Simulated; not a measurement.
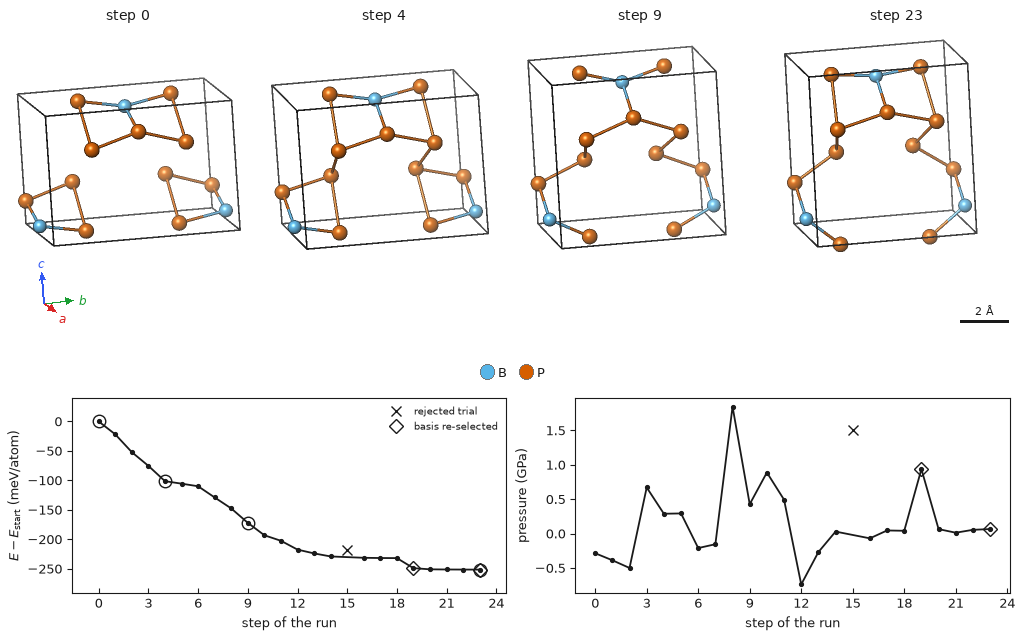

Frames of a relaxation of a crystal of BP4 (a generated structure, set up in Pm) (coarse preliminary run), marked on the history of the run. Style: ball-and-stick. Shown: the cell of the calculation, slightly off an axis.

Method: DFT PBE, scalar-relativistic, plane waves, PAW. Set-up: plane-wave cutoff 420 eV; k-point mesh 6 × 2 × 4; occupations gaussian; smearing width 0.1 eV; no spin polarisation; cell and atoms relaxed; force threshold 0.04 eV/Å; at most 70 steps.

What happens along the run?

After 20 accepted moves (23 points after the start) the energy has fallen by 251 meV per atom. The largest force component goes from 0.48 to 0.015 eV/Å. The pressure goes from −0.28 to 0.07 GPa. The line search rejected the trial step at point 15 of the run, counted from 0. At 2 points the geometry stayed and the basis and grid were re-selected for the new cell (energy shift of 17.1 meV per atom at most each time). The largest moves relative to the cell, 0.89 Å, are those of P atoms. By element the largest moves are P 0.89 Å, B 0.27 Å. The drawn cell changes as follows: a 3.791 → 3.263 Å (−13.9 %), b 8.302 → 7.078 Å (−14.7 %), c 5.517 → 7.241 Å (+31.3 %), β 102.1° → 103.0°; the volume changes by −4.0 %. Some distances before and after: P–P 4.098 → 2.665 Å, P–P 2.521 → 3.943 Å, P–P 2.537 → 3.939 Å, P–P 3.447 → 2.306 Å. New near contacts form, among them: P–P (3.45 → 2.31 Å). Among the angles between lasting bonds that change: P–B–P 159.2° → 101.7°, P–B–P 142.7° → 111.3°, B–P–B 142.7° → 111.3°. The space group, which depends on the tolerance, stays Pm (No. 6). The run took 6.7 min on 1 thread of Arm Neoverse V2, with other jobs on the host, peak memory 0.43 GiB. Energy changes below include the shifts from bases selected anew. From step 0 to 4: P atoms move most (0.38 Å), volume −9.0 %, energy −101 meV per atom. From step 4 to 9: P atoms move most (0.34 Å), volume +2.8 %, energy −70.6 meV per atom. From step 9 to 23: P atoms move most (0.40 Å), volume +2.6 %, energy −79.4 meV per atom.

```json
{"step": "0", "E − E(0), meV/atom": "0.00", "largest force component, eV/Å": "0.4757", "pressure, GPa": "-0.28", "volume, Å³/atom": "16.975", "note": ""}
{"step": "1", "E − E(0), meV/atom": "-21.89", "largest force component, eV/Å": "0.2952", "pressure, GPa": "-0.39", "volume, Å³/atom": "16.501", "note": ""}
{"step": "2", "E − E(0), meV/atom": "-52.11", "largest force component, eV/Å": "0.4082", "pressure, GPa": "-0.50", "volume, Å³/atom": "15.812", "note": ""}
{"step": "3", "E − E(0), meV/atom": "-75.33", "largest force component, eV/Å": "0.5721", "pressure, GPa": "0.67", "volume, Å³/atom": "15.192", "note": ""}
{"step": "4", "E − E(0), meV/atom": "-101.31", "largest force component, eV/Å": "0.3329", "pressure, GPa": "0.29", "volume, Å³/atom": "15.450", "note": ""}
{"step": "5", "E − E(0), meV/atom": "-105.52", "largest force component, eV/Å": "0.1824", "pressure, GPa": "0.29", "volume, Å³/atom": "15.601", "note": ""}
{"step": "6", "E − E(0), meV/atom": "-109.94", "largest force component, eV/Å": "0.1554", "pressure, GPa": "-0.21", "volume, Å³/atom": "15.688", "note": ""}
{"step": "7", "E − E(0), meV/atom": "-128.94", "largest force component, eV/Å": "0.2610", "pressure, GPa": "-0.15", "volume, Å³/atom": "15.769", "note": ""}
{"step": "8", "E − E(0), meV/atom": "-147.56", "largest force component, eV/Å": "0.8168", "pressure, GPa": "1.85", "volume, Å³/atom": "15.598", "note": ""}
{"step": "9", "E − E(0), meV/atom": "-171.95", "largest force component, eV/Å": "0.6864", "pressure, GPa": "0.43", "volume, Å³/atom": "15.886", "note": ""}
{"step": "10", "E − E(0), meV/atom": "-193.08", "largest force component, eV/Å": "0.5906", "pressure, GPa": "0.89", "volume, Å³/atom": "15.856", "note": ""}
{"step": "11", "E − E(0), meV/atom": "-202.45", "largest force component, eV/Å": "0.5457", "pressure, GPa": "0.49", "volume, Å³/atom": "16.038", "note": ""}
{"step": "12", "E − E(0), meV/atom": "-217.40", "largest force component, eV/Å": "0.5920", "pressure, GPa": "-0.74", "volume, Å³/atom": "16.139", "note": ""}
{"step": "13", "E − E(0), meV/atom": "-223.87", "largest force component, eV/Å": "0.2383", "pressure, GPa": "-0.27", "volume, Å³/atom": "16.102", "note": ""}
{"step": "14", "E − E(0), meV/atom": "-229.02", "largest force component, eV/Å": "0.2023", "pressure, GPa": "0.03", "volume, Å³/atom": "15.984", "note": ""}
{"step": "15", "E − E(0), meV/atom": "-217.27", "largest force component, eV/Å": "0.8811", "pressure, GPa": "1.50", "volume, Å³/atom": "15.906", "note": "rejected"}
{"step": "16", "E − E(0), meV/atom": "-231.30", "largest force component, eV/Å": "0.1158", "pressure, GPa": "-0.07", "volume, Å³/atom": "16.068", "note": ""}
{"step": "17", "E − E(0), meV/atom": "-231.70", "largest force component, eV/Å": "0.0883", "pressure, GPa": "0.05", "volume, Å³/atom": "16.030", "note": ""}
{"step": "18", "E − E(0), meV/atom": "-231.83", "largest force component, eV/Å": "0.0388", "pressure, GPa": "0.04", "volume, Å³/atom": "16.061", "note": ""}
{"step": "19", "E − E(0), meV/atom": "-248.89", "largest force component, eV/Å": "0.0389", "pressure, GPa": "0.94", "volume, Å³/atom": "16.061", "note": "same geometry, new basis"}
{"step": "20", "E − E(0), meV/atom": "-250.87", "largest force component, eV/Å": "0.1265", "pressure, GPa": "0.07", "volume, Å³/atom": "16.263", "note": ""}
{"step": "21", "E − E(0), meV/atom": "-251.14", "largest force component, eV/Å": "0.0638", "pressure, GPa": "0.01", "volume, Å³/atom": "16.315", "note": ""}
{"step": "22", "E − E(0), meV/atom": "-251.27", "largest force component, eV/Å": "0.0149", "pressure, GPa": "0.06", "volume, Å³/atom": "16.297", "note": ""}
{"step": "23", "E − E(0), meV/atom": "-251.37", "largest force component, eV/Å": "0.0149", "pressure, GPa": "0.07", "volume, Å³/atom": "16.297", "note": "same geometry, new basis"}
```

Limits of the set-up: the k-point mesh may be coarse for a cell with partly filled bands.
